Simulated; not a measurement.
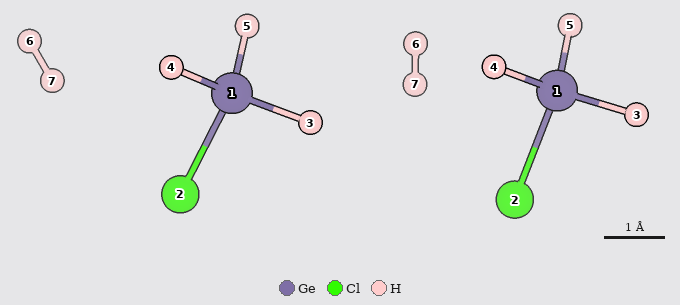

Two geometries of GeH5Cl, drawn at one scale. One is the start of a relaxation, the other its converged end. Style: ball-and-stick. Shown at a tilt.

Computed with RKS B3LYP-D4/def2-SVP. (no spin polarisation; force threshold 0.03 eV/Å; at most 50 steps)

Which one is relaxed?

The left one is the relaxed one. The run was meant to prepare an end point of a later path (reaction) calculation, from a guessed geometry; whether the relaxed structure still is that end point isn't judged here. The energy falls by 3.43 kcal/mol in 10 accepted moves (11 points after the start). Largest force component: 1.5 eV/Å at the start, 0.019 eV/Å at the end. The line search rejected the trial step at point 6 of the run, counted from 0. The forces were under the threshold at step 5 (counted from 0), but the run went on from there. H6 moves most after the best rigid fit: 0.89 Å. Largest moves by element: H 0.89 Å, Ge 0.29 Å, Cl 0.15 Å. Among the contacts that change: H6–H7 0.719 → 0.762 Å, Ge1–Cl2 2.209 → 2.184 Å.

Limits of the set-up: the start holds two separate molecules, 2.6 Å apart at their closest, whose relative position is a soft coordinate.

Timing: the B3LYP-D4/def2-SVP relaxation behind this (7 atoms in its input) took 30 s on one thread of Arm Neoverse V1, with a peak memory of 0.17 GiB. The command was `dft run input.yaml --threads 1 --pin off --max-ram 2048MiB --backend cpu --events-out ev --progress --plain --runs-dir out`. The host was shared, so the time is rough. The program was a development build.
